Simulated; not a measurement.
**Ligand exchange: SiH(CH3)2Br + C2H5I → SiH(CH3)2I + C2H5Br**

Species: SiH(CH3)2Br, singlet; C2H5I (iodoethane) `CCI`, singlet; SiH(CH3)2I, singlet; C2H5Br (bromoethane) `CCBr`, singlet. The partners trade Br for I: Si–Br and C–I bonds give way to Si–I and C–Br.

Shapes, held fixed at every level: PBE0-D4/def2-TZVP. Programs: an electronic-structure code. The zero-point and thermal change to 298 K, harmonic and unscaled (PBE0-D4/def2-TZVP), is +0.7 kJ/mol.

```tsv
level	kind	ΔH(298 K) (kJ/mol)	less CCSD(T)/def2-TZVPP
HF/def2-SVP	Hartree–Fock	+15.0	-3.7
SPW92/def2-TZVPP	LDA	+15.1	-3.6
PBE-D4/def2-TZVPP	GGA	+15.3	-3.4
wB97M-V/def2-TZVPP	range-separated hybrid	+17.5	-1.2
MP2/def2-SVP	perturbation theory	+17.8	-0.9
MP2/def2-TZVPP	perturbation theory	+17.9	-0.8
CCSD/def2-TZVPP	coupled cluster or CI	+18.5	-0.2
CCSD(T)/def2-TZVPP	coupled cluster or CI	+18.7	0.0
```

The highest level, CCSD(T)/def2-TZVPP, gives ΔH(298 K) = +18.7 kJ/mol; the levels span +15.0 to +18.7. The column of differences is taken from that level and isn't an error. No measured value is set beside it here. For atoms past krypton def2 sets carry core potentials with scalar relativity. Relativity is left out for Br. Outer-core shells of Br, I are correlated, in sets that cover them unevenly.

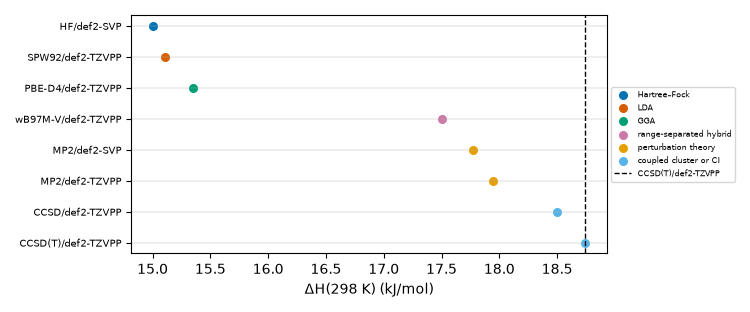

The values of the table, level by level.

Cost: 24 timed runs behind this (inputs of 8 to 11 atoms) needed 0.7 s to 3.8 min of wall time each (median 6.5 s), on 2 to 4 threads of Arm Neoverse V2 or Intel Xeon at 2.6 GHz (where recorded). For example: PBE-D4/def2-TZVPP single point (4 runs), 1.4 to 2.8 s each; PBE0-D4/def2-TZVP vibrational analysis (4 runs), 51 s to 2.9 min each. This isn't a like-for-like benchmark. Some hosts were shared, and the program was a development build.
